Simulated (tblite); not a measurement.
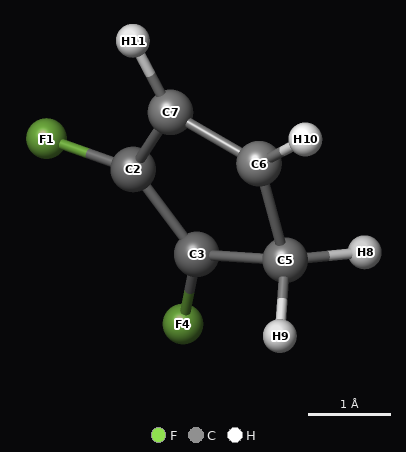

Starting structure of C$_{5}$H$_{4}$F$_{2}$. Style: ball-and-stick. Shown from a free direction.

Level of theory: GFN2-xTB geometry optimisation, gas phase (tblite).

```xyz
11

F     2.3237    1.1323    0.1475
C     1.1045    0.5623    0.0642
C     0.8723   -0.7152   -0.2463
F     1.7961   -1.6173   -0.5647
C    -0.6125   -0.9623   -0.2109
C    -1.1453    0.3969    0.1778
C    -0.1165    1.2570    0.3380
H    -0.8663   -1.7138    0.5299
H    -0.9823   -1.2592   -1.2008
H    -2.1904    0.6309    0.3171
H    -0.1779    2.2912    0.6222
```

**Where does the relaxation end?**

The energy falls by 1.16 kcal/mol in 13 geometry steps. F4 moves most after the best rigid fit: 0.083 Å. By element the largest moves are F 0.083 Å, H 0.041 Å, C 0.029 Å. Among the contacts that change: C2–C7 1.431 → 1.447 Å, C3–C5 1.506 → 1.492 Å, F1–C2 1.348 → 1.337 Å, C6–C7 1.351 → 1.340 Å. Among the angles between lasting bonds that change: F4–C3–C5 125.4° → 121.6°, H8–C5–H9 110.5° → 107.1°, C2–C3–F4 125.7° → 128.7°. Cost: 0.05 s on 1 thread of Intel(R) Xeon(R) Platinum 8488C (shared host).

The structure at the end:

```xyz
11

F     2.3193    1.1777    0.1546
C     1.1273    0.5768    0.0744
C     0.8708   -0.7003   -0.2488
F     1.7336   -1.6712   -0.5692
C    -0.6007   -0.9432   -0.2129
C    -1.1297    0.3967    0.1800
C    -0.1195    1.2613    0.3423
H    -0.8645   -1.7171    0.5107
H    -0.9813   -1.2686   -1.1832
H    -2.1771    0.5943    0.3045
H    -0.1728    2.2964    0.6218
```

The end point in the same view:

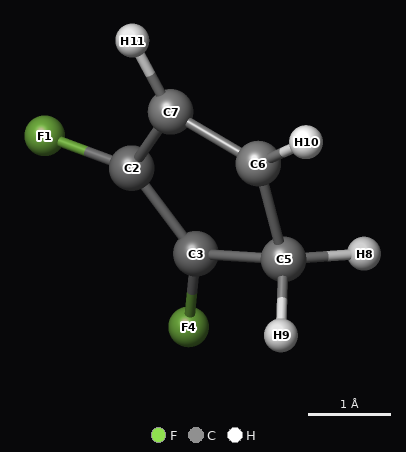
